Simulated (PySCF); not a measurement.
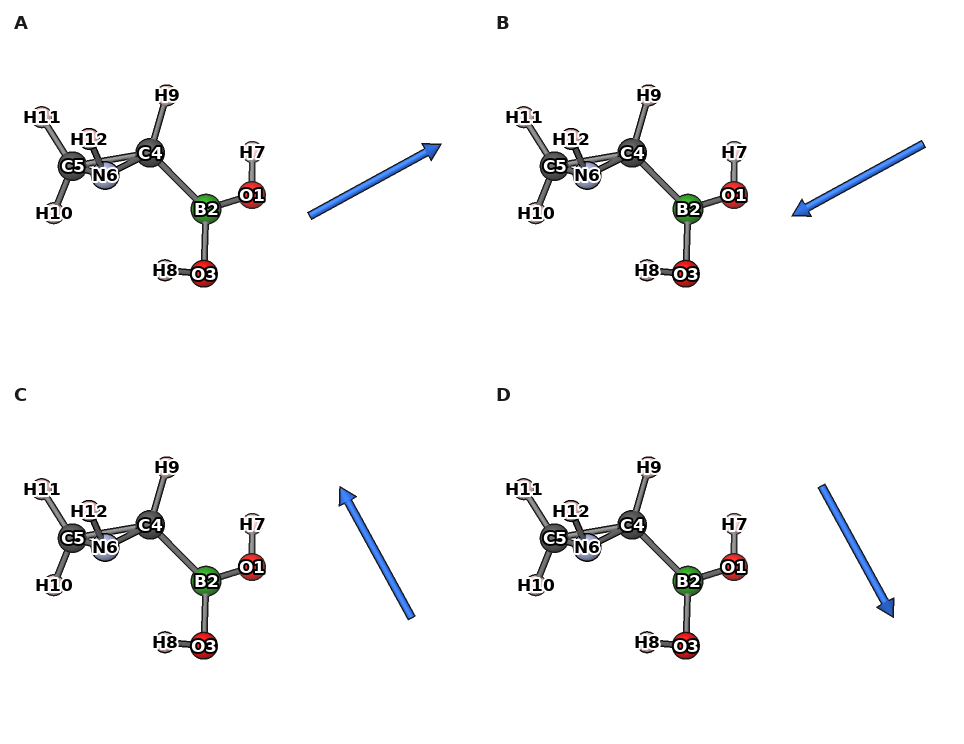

The same molecule four times, each with an arrow. Geometry: a frame of a GFN2-xTB molecular-dynamics simulation, not a minimum. Properties computed with PBE0/pcSseg-1, gas phase (PySCF 2.14.0).

Question: Which arrow points along the dipole moment, from the negative to the positive end?

Answer: C. The dipole moment is 4.31 D; it points from the side of O3 to the side of H11 (the outermost atoms at the two ends).

Run time: the PBE0/pcSseg-1 NMR shielding run behind this (12 atoms in its input) took 25 s (wall time) on one thread (processor not recorded).
